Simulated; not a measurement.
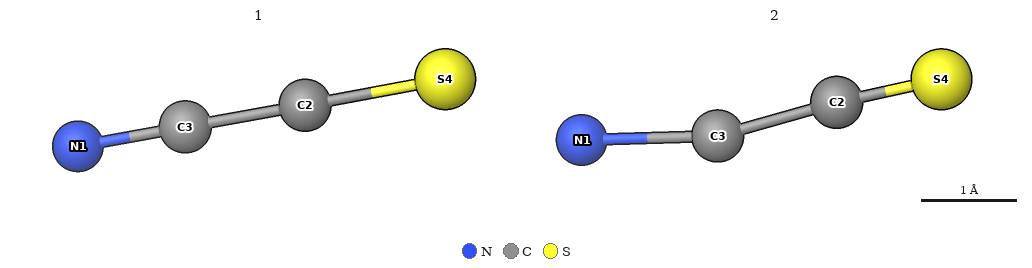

Two geometries of C$_{2}$NS (multiplicity 2), drawn at one scale. One is the start of a relaxation, the other its converged end. Style: ball-and-stick. Shown at a tilt.

Level of theory: UKS PBE-D4/def2-SVP. Set-up: force threshold 0.03 eV/Å; at most 250 steps.

Question: Which of the two is the end point?

Answer: Structure 1 is the relaxed one. C3 moves most after the best rigid fit: 0.23 Å. By element the largest moves are C 0.23 Å, S 0.22 Å, N 0.17 Å. Some distances before and after: C3–S4 2.508 → 2.904 Å, C2–S4 1.171 → 1.566 Å, N1–C3 1.539 → 1.200 Å. Bond angles that change, for instance: N1–C3–C2 164.4° → 179.9°, C3–C2–S4 176.2° → 179.6°. The energy falls by 1097.2 kJ/mol in 6 geometry steps. The largest force component goes from 53 to 0.012 eV/Å.

The run behind this (4 atoms in its input) needed 50 s (wall time) on 2 threads of Arm Neoverse V2. Command: `dft run in.yaml --threads 2 --pin off --events-out ev --progress --plain --max-ram 4352MiB`. The host was shared with other jobs. The program was a development build.
